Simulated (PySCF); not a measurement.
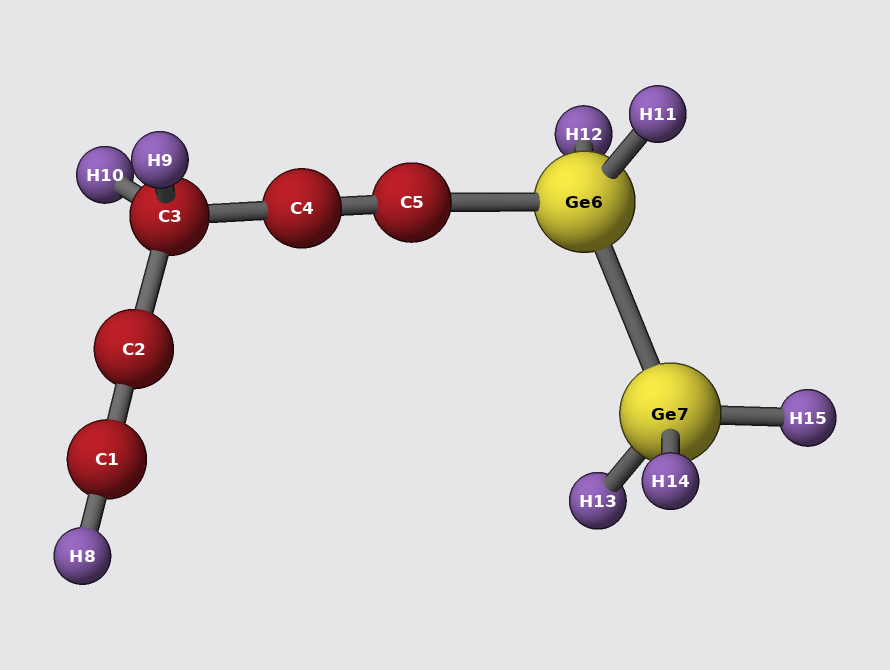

The computed structure is the end point of a GFN2-xTB optimisation. No frequency run is at hand to confirm it as a minimum. Method: GIAO PBE0/pcSseg-1 NMR shielding, non-relativistic, gas phase (PySCF 2.14.0). Principal shieldings σ11 ≤ σ22 ≤ σ33, span Ω = σ33 − σ11, skew κ = 3(σiso − σ22)/Ω.

Give the shielding tensors of the C atoms.

```json
{"atom": "C1", "σ11": "37.7", "σ22": "40.1", "σ33": "253.8", "σiso": "110.5", "Ω": "216.1", "κ": "0.98"}
{"atom": "C2", "σ11": "6.4", "σ22": "12.4", "σ33": "295.7", "σiso": "104.8", "Ω": "289.3", "κ": "0.96"}
{"atom": "C3", "σ11": "161.9", "σ22": "174.1", "σ33": "186.1", "σiso": "174.0", "Ω": "24.2", "κ": "−0.01"}
{"atom": "C4", "σ11": "−25.5", "σ22": "−19.5", "σ33": "270.7", "σiso": "75.2", "Ω": "296.3", "κ": "0.96"}
{"atom": "C5", "σ11": "22.8", "σ22": "24.1", "σ33": "267.8", "σiso": "104.9", "Ω": "245.0", "κ": "0.99"}
```

Shieldings and span in ppm.

The geometry is semi-empirical. Around Ge such bond lengths and angles can be off by a tenth of an ångström or more and by several degrees, and values that hang on the shape move with them.

The PBE0/pcSseg-1 NMR shielding run behind this (15 atoms in its input) took 90 s on one thread of Arm Neoverse N1, with a peak memory of 0.92 GiB. The host was shared, so the time is rough.
